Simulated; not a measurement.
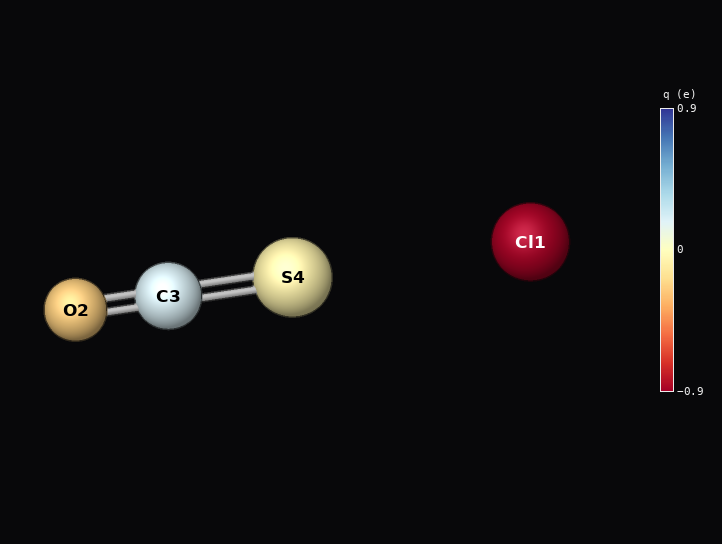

Atoms are coloured by their Mulliken charges. State: charge −1, singlet. The computed structure is the end point of a PBE0-D4/def2-TZVPD optimisation. Method: RKS PBE0-D4/def2-TZVP.

### Which atom carries the highest charge (most positive or least negative)?

C3 (0.19 e).

### And the lowest?

Cl1 (−0.88 e).

Give the Mulliken charges atom by atom.

```
atom  value (e)
 Cl1      −0.88
  O2      −0.24
  C3       0.19
  S4      −0.07
```

Mulliken values depend strongly on the basis set and can even reverse the polarity of a bond.

Time and hardware: the PBE0-D4/def2-TZVP vibrational analysis behind this (4 atoms in its input) took 29 s of wall time on 2 threads of Arm Neoverse V2. The host was shared, and the program was a development build.
